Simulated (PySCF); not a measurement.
Single-point calculation, with input and output: BAs

- system: BAs
- method: RHF/sbkjc, polarizability (PySCF 2.14.0)

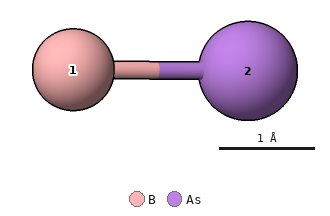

Fig. 1: The structure as given in the input (ball-and-stick view, seen at an oblique angle; atoms are numbered from 1 in the order of the input). Bond lengths as drawn: As–B 1.93 Å.

Input file:
```python
from pyscf import gto, scf
from pyscf.prop.polarizability import rhf as pol

mol = gto.M(
    atom='B 0 0 0; As 0 0 1.93',
    basis='sbkjc',
    ecp={'B': 'sbkjc', 'As': 'sbkjc'},
    charge=0,
    spin=0,
    symmetry=True,
    verbose=4,
)
mf = scf.RHF(mol)
mf.kernel()
print('polarizability (a.u.)')
print(pol.Polarizability(mf).polarizability().round(4))
mf.dip_moment()
print('orbital energies (hartree):', mf.mo_energy[..., max(0, mol.nelec[1]-3):mol.nelec[0]+3].round(4))
```

Run as:
```bash
OMP_NUM_THREADS=1 python input.py
```

The program's output:
```
PySCF version 2.14.0

[INPUT] verbose = 4
[INPUT] num. atoms = 2
[INPUT] num. electrons = 8
[INPUT] charge = 0
[INPUT] spin (= nelec alpha-beta = 2S) = 0
[INPUT] symmetry True subgroup None
[INPUT] Mole.unit = angstrom
[INPUT] Symbol           X                Y                Z      unit          X                Y                Z       unit  Magmom
[INPUT]  1 B      0.000000000000   0.000000000000   0.000000000000 AA    0.000000000000   0.000000000000   0.000000000000 Bohr   0.0
[INPUT]  2 As     0.000000000000   0.000000000000   1.930000000000 AA    0.000000000000   0.000000000000   3.647171420411 Bohr   0.0

nuclear repulsion = 4.11277625067358
point group symmetry = Coov
symmetry origin: [0.         0.         3.16728044]
symmetry axis x: [1. 0. 0.]
symmetry axis y: [0. 1. 0.]
symmetry axis z: [0. 0. 1.]
num. orbitals of irrep A1 = 8
num. orbitals of irrep E1x = 4
num. orbitals of irrep E1y = 4
number of shells = 8
number of NR pGTOs = 36
number of NR cGTOs = 16
basis = sbkjc
ecp = {'B': 'sbkjc', 'As': 'sbkjc'}

******** <class 'pyscf.scf.hf_symm.SymAdaptedRHF'> ********
method = SymAdaptedRHF
initial guess = minao
damping factor = 0
level_shift factor = 0
DIIS = <class 'pyscf.scf.diis.CDIIS'>
diis_start_cycle = 1
diis_space = 8
diis_damp = 0
SCF conv_tol = 1e-09
SCF conv_tol_grad = None
SCF max_cycles = 50
direct_scf = True
direct_scf_tol = 1e-13
Freeze 0 electrons in irreps []
    8 free electrons in irreps A1 E1x E1y
Set gradient conv threshold to 3.16228e-05
Initial guess from minao.
init E= -8.0123938299566
HOMO (E1y) = -0.109055415671951  LUMO (A1) = -0.060608419488876  gap/eV = 1.31831
cycle= 1 E= -8.41150098280836  delta_E= -0.399  |g|= 0.381  |ddm|= 2.31
HOMO (E1y) = -0.323679028384647  LUMO (A1) = -0.169835513923521  gap/eV = 4.18630
cycle= 2 E= -8.36393181228193  delta_E= 0.0476  |g|= 0.61  |ddm|= 1.24
HOMO (E1y) = -0.322080119633569  LUMO (A1) = -0.107143973712938  gap/eV = 5.84871
cycle= 3 E= -8.52140561558015  delta_E= -0.157  |g|= 0.0484  |ddm|= 0.632
HOMO (E1y) = -0.318573924424849  LUMO (A1) = -0.0838138733955599  gap/eV = 6.38815
cycle= 4 E= -8.5233079186182  delta_E= -0.0019  |g|= 0.02  |ddm|= 0.106
HOMO (E1y) = -0.317835790829117  LUMO (A1) = -0.0794377648820409  gap/eV = 6.48714
cycle= 5 E= -8.52410668382609  delta_E= -0.000799  |g|= 0.00793  |ddm|= 0.0959
HOMO (E1y) = -0.317108797694576  LUMO (A1) = -0.0786150633294146  gap/eV = 6.48975
cycle= 6 E= -8.52430371911607  delta_E= -0.000197  |g|= 0.00126  |ddm|= 0.0651
HOMO (E1y) = -0.316976828864799  LUMO (A1) = -0.078263215549032  gap/eV = 6.49573
cycle= 7 E= -8.52430652031227  delta_E= -2.8e-06  |g|= 0.00012  |ddm|= 0.00827
HOMO (E1y) = -0.31696799787499  LUMO (A1) = -0.0782658858262321  gap/eV = 6.49542
cycle= 8 E= -8.52430653117635  delta_E= -1.09e-08  |g|= 1.65e-05  |ddm|= 0.000507
HOMO (E1y) = -0.316965462791897  LUMO (A1) = -0.078257643445109  gap/eV = 6.49557
cycle= 9 E= -8.52430653158081  delta_E= -4.04e-10  |g|= 6.18e-06  |ddm|= 0.000174
```

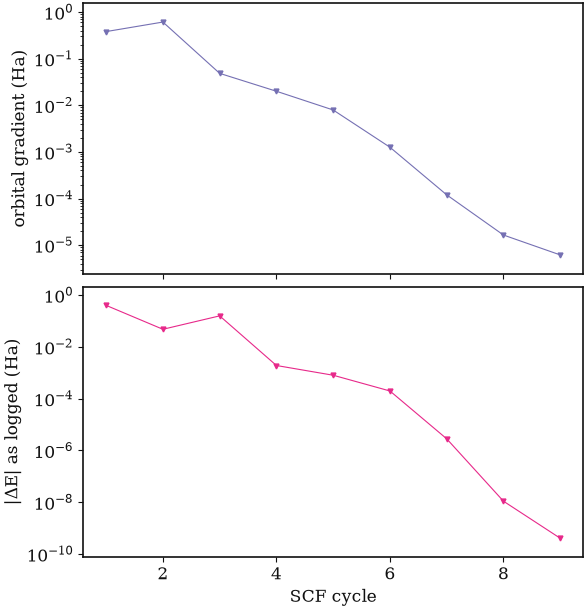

Fig. 2: Convergence of the self-consistent field: orbital gradient and size of the energy change against the SCF cycle. The residual falls almost steadily, with no more than small rises.

```
HOMO (E1y) = -0.31696670953726  LUMO (A1) = -0.0782573160593176  gap/eV = 6.49561
Extra cycle  E= -8.52430653159075  delta_E= -9.95e-12  |g|= 5.21e-06  |ddm|= 2.67e-05
converged SCF energy = -8.52430653159075
polarizability (a.u.)
Isotropic polarizability -33.1110389606
Polarizability anisotropy 160.45603921
[[-86.5964  -0.      -0.    ]
 [ -0.     -86.5964  -0.    ]
 [ -0.      -0.      73.8597]]
Dipole moment(X, Y, Z, Debye):  0.00000,  0.00000, -1.30339
orbital energies (hartree): [-0.4947 -0.317  -0.317  -0.0783  0.0418  0.0418]
```

Summary:

| quantity | value |
| --- | --- |
| outcome | converged |
| SCF energy | −8.524307 hartree |
| dipole moment | 1.30 D |
| hardware | 1 CPU thread, shared host |

The PySCF run behind this (2 atoms in its input) took 0.36 s of wall time on one thread of AMD EPYC 9R45. The machine was shared, so the time is rough.
